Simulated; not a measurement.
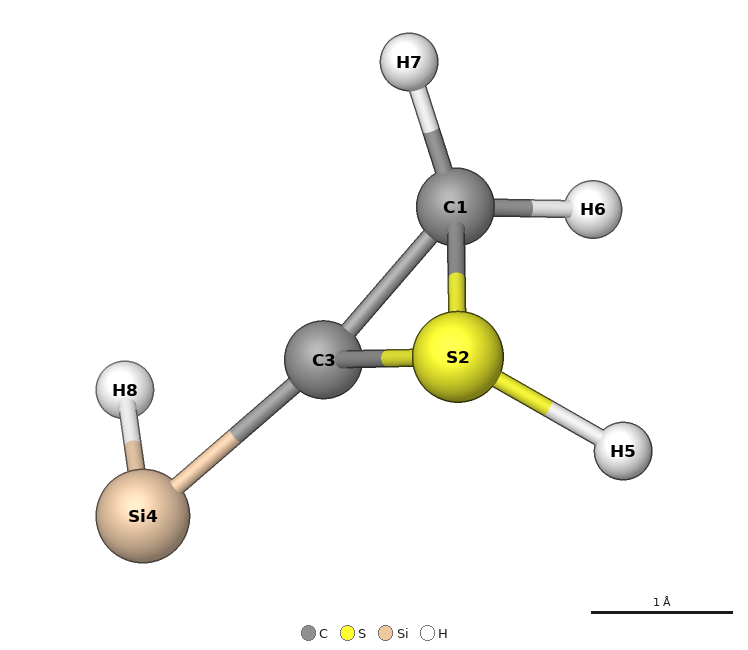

Orthographic view with a scale bar. Computed geometry: PBE-D4/def2-SVP optimisation. No frequency run is at hand to confirm it as a minimum.

Give an XYZ file in the frame of the picture: x to the right, y up, z towards the viewer, origin at the mean of the atomic positions.

```xyz
8
C2H4SSi
C    0.46   0.80   0.02
S    0.47  -0.27   1.56
C   -0.48  -0.29  -0.10
Si  -1.77  -1.40  -0.62
H    1.65  -0.94   1.27
H    1.44   0.78  -0.51
H    0.13   1.83   0.27
H   -1.90  -0.50  -1.89
```

Run time: the calculation behind this (8 atoms in its input) took 74 s on 2 threads of Arm Neoverse V1. The host was shared, so the time is rough. The program was a development build.
